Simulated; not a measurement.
# CH4F2NSi (SMILES [CH2][Si](N)(F)F) (doublet): what the fields show

```xyz
9

C    -0.7843    0.4002    1.8129
F     1.6371    0.0008    0.3003
F     0.5553    2.2962    0.2835
N    -0.6146    0.1513   -1.0889
Si    0.1992    0.7227    0.2979
H    -0.7419    1.0469    2.6863
H    -1.4094   -0.4828    1.9230
H    -1.5929    0.3654   -1.2353
H    -0.1207    0.0469   -1.9670
```

Geometry: B3LYP/6-31G*.

Computed with isolated molecule in a Gaussian basis; Kohn-Sham density functional theory, functional PBE0.

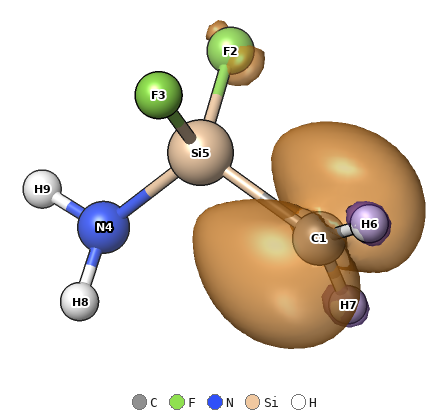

Figure 1. Isosurfaces of the spin density at +0.03 (orange) and −0.03 e/Å³ (purple), seen at a tilt.

Question: Describe the spin distribution.

Answer: The unpaired spin (1 electron) lies mostly on C1 (about 0.8) and Si5 (about 0.1), in electrons by Hirshfeld's partition.

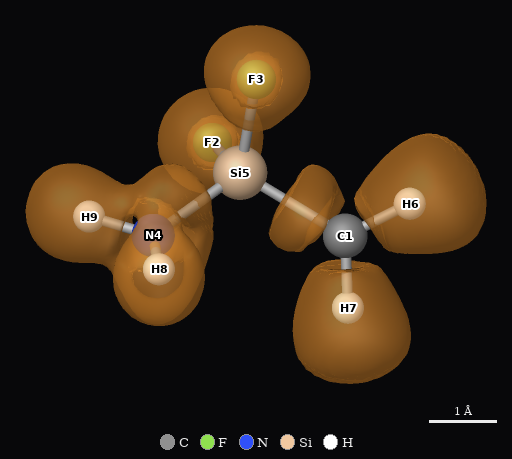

Figure 2. Isosurface of the ELF at 0.75 (orange), seen at a tilt. Only the valence region is drawn (cores and ρ < 0.01 e/Å³ removed).

Question: Describe the localisation domains.

Answer: The ELF exceeds this value in one region between bonded C–Si atoms (shared pairs), two regions around hydrogen nuclei, two regions wrapped around F (its lone pairs, merged into a ring or cap) and one joined region spread over several atoms (H, N), in which their bonds and any lone pairs are merged.


Si–F (1.61 Å): the ELF peaks at about 0.85 in the valence shell of F, 0.6 Å from its nucleus, and is about 0.45 at the midpoint. Si–N (1.71 Å): the ELF peaks at about 0.90 between the atoms; a shared but strongly polarised pair.

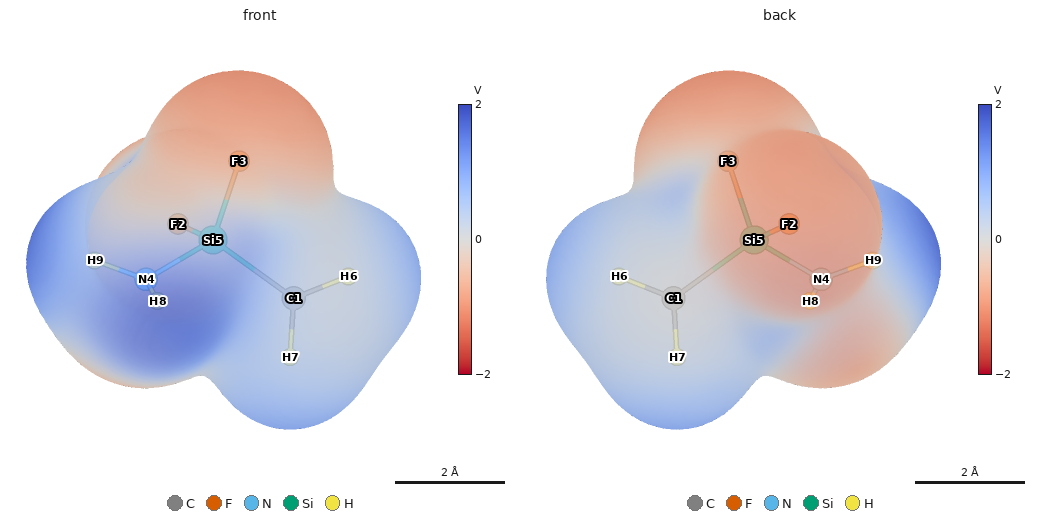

Figure 3. The molecular electrostatic potential painted on the density surface at 0.001 e/bohr³, seen from the front and from behind; red is negative and blue positive.

Question: Which sites attract a positive test charge, and which a negative one?

Answer: A positive charge is drawn to the negative regions and a negative charge to the positive ones. The most negative region (about −1.0 V) lies over F2 and F3, the most positive (about +1.6 V) over H8.

Question: How polar is the molecule by this calculation?

Answer: Its dipole moment is 2.56 D.

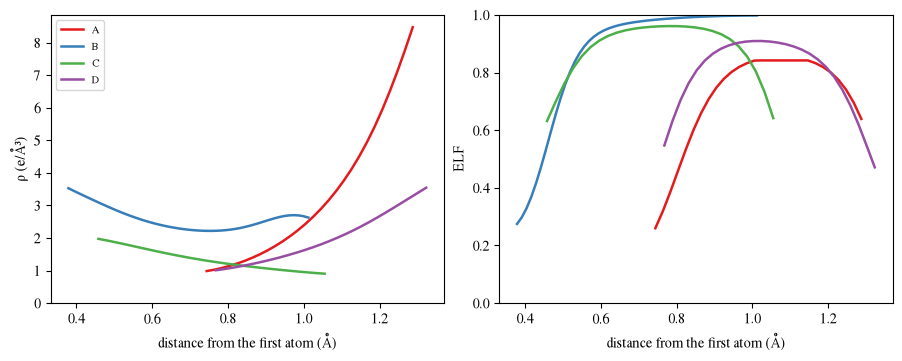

Figure 4. Electron density and ELF along straight lines between neighbouring atoms. The curves leave out the atomic cores.

Question: Which curve belongs to which contact (C–Si, N–H, Si–F and Si–N)? The first atom named is at distance zero.

Answer: Curve A: Si–F (1.61 Å): ρ is about 1.1 e/Å³ halfway; the ELF peaks at about 0.85 in the valence shell of F, 0.6 Å from its nucleus, and is about 0.45 at the midpoint. Curve B: N–H (1.01 Å): ρ is about 2.9 e/Å³ halfway; the ELF climbs to about 1 towards the hydrogen, as it does in any bond to H: a covalent bond by its length. Curve C: C–Si (1.83 Å): the density is about 1 e/Å³ at the midpoint; the ELF peaks at about 0.95 between the atoms; a covalent bond. Curve D: Si–N (1.71 Å): ρ at the midpoint is about 1.2 e/Å³; the ELF peaks at about 0.90 between the atoms: a polar covalent bond.

The run behind this (9 atoms in its input) needed 6.9 s on 2 threads of Intel Xeon 6975P-C (Granite Rapids). The command was `dft run input.yaml --threads 2 --pin off --max-ram 4350MiB --events-out events.jsonl --progress --plain --runs-dir runs`. The host was shared, so the time is rough. The program was a development build.
